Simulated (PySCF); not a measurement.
C₄ClCoO₄ (SMILES [O+]#[C-]->[Co]([Cl])(<-[C-]#[O+])(<-[C-]#[O+])<-[C-]#[O+])

The calculation's input:

```
{"job": {"kind": "uv", "xc": "B3LYP", "basis": "def2-SVPD", "ip": true, "nstates": 15}, "charge": 0, "multiplicity": 1}
Co     0.019037    -0.006204     0.088662
Cl     0.052502     0.029979     2.348963
C     -0.005136    -0.035936    -1.674386
O     -0.019995    -0.055659    -2.810517
C      1.834848    -0.013939     0.226094
O      2.957944    -0.016705     0.391490
C     -0.885207     1.566388     0.240896
O     -1.450033     2.535531     0.415087
C     -0.901840    -1.561146     0.289370
O     -1.477470    -2.519078     0.488763
```

Launched as:

```sh
OMP_NUM_THREADS=1 python probes_run.py task.json out
```

Geometry: PBE0-D3(BJ)/def2-SVP.

Theory: B3LYP/def2-SVPD, SCF density, gas phase in PySCF 2.14.0.

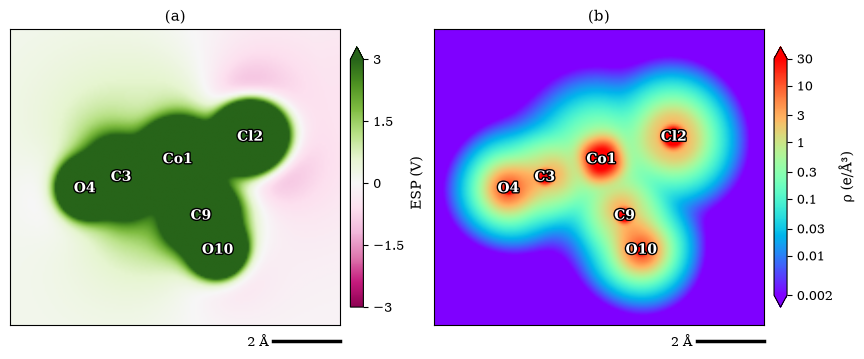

Figure 1. (a) electrostatic potential; (b) electron density on the plane of atoms C3, Co1 and C9.

What does the map show?

Atoms in the plane: Co, Cl, C and O. C–O (1.14 Å): the density is about 4 e/Å³ at the midpoint. C–Co (1.76 Å): ρ is about 1 e/Å³ halfway. Co–Cl (2.26 Å): the density is about 0.52 e/Å³ at the midpoint, with its minimum of 0.47 e/Å³ about 1.0 Å from Co. C–Co (1.82 Å): ρ is about 0.92 e/Å³ halfway. In this plane, outside the dense part of the molecule, the potential is most negative (−0.9 V) near Cl2.

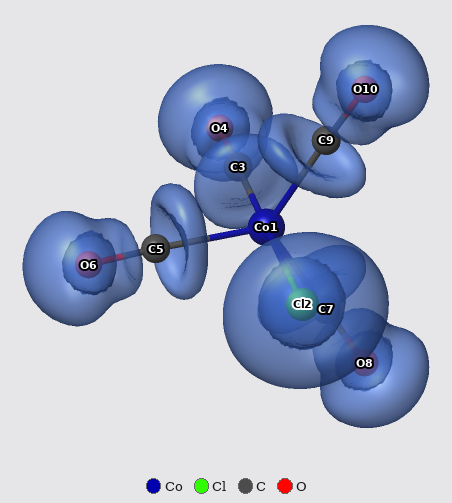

Figure 2. Isosurface of the ELF at 0.75 (blue), seen at a tilt. Core shells and regions of very low density are left out.

Identify the bonds, lone pairs and shells in this picture.

The ELF exceeds this value in four lobes of the valence shell of C pointing towards Co (polar bonds), four regions on O in which the atom's valence shell and bonds are merged and one region wrapped around Cl (its valence shell). Profiles from the grid: C–O (1.14 Å): the ELF peaks at about 0.85 between the atoms; a short, multiple covalent bond. C–Co (1.76 Å): the ELF peaks at about 0.90 in the valence shell of C, 0.5 Å from its nucleus, and is about 0.25 at the midpoint.

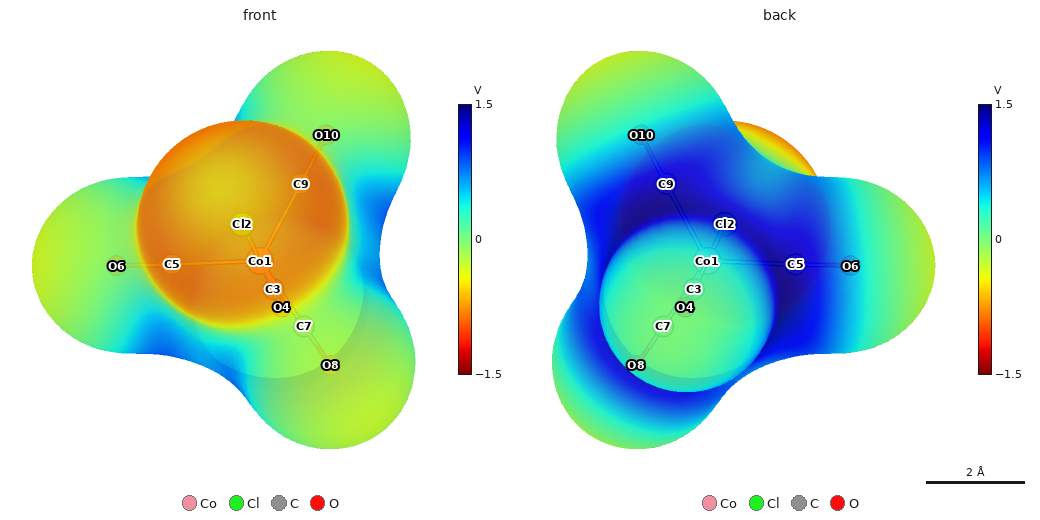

Figure 3. The molecular electrostatic potential painted on the density surface at 0.001 e/bohr³, seen from the front and from behind; the colour scale runs from red (negative) to blue (positive).

Where is the surface potential most negative and most positive?

The most negative region (about −0.8 V) lies over Cl2, the most positive (about +1.4 V) over C3, C5, C7 and C9.

Time and hardware: the TDDFT B3LYP/def2-SVPD run behind this (10 atoms in its input) took 5.3 min on one thread of Intel Xeon 6975P-C, with a peak memory of 1.2 GiB. The host was shared, so the time is rough.
